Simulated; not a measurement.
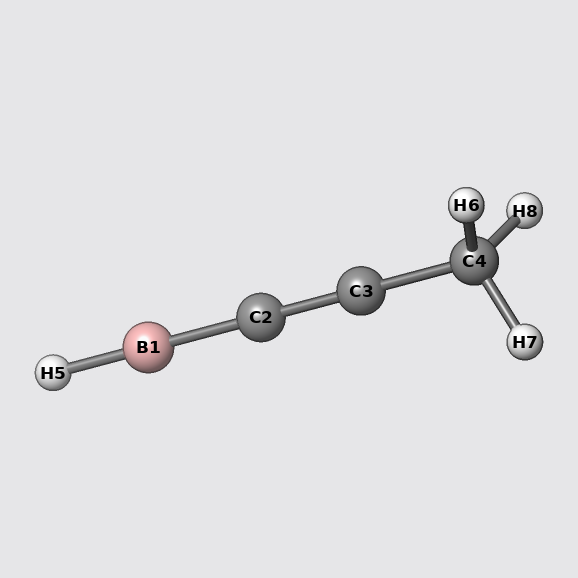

Numbered structure. State: charge +1, singlet. Computed geometry: PBE-D4/def2-SVP optimisation. No frequency run is at hand to confirm it as a minimum.

Estimate the angles C2–B1–H5, B1–C2–C3, C2–C3–C4, C3–C4–H6, H6–C4–H7.

```
   angle  degrees
C2–B1–H5    180.0
B1–C2–C3    180.0
C2–C3–C4    179.9
C3–C4–H6    110.4
H6–C4–H7    108.6
```

Timing: the calculation behind this (8 atoms in its input) needed 10 s (wall time) on 2 threads of Arm Neoverse V1. The host was shared, and the program was a development build.
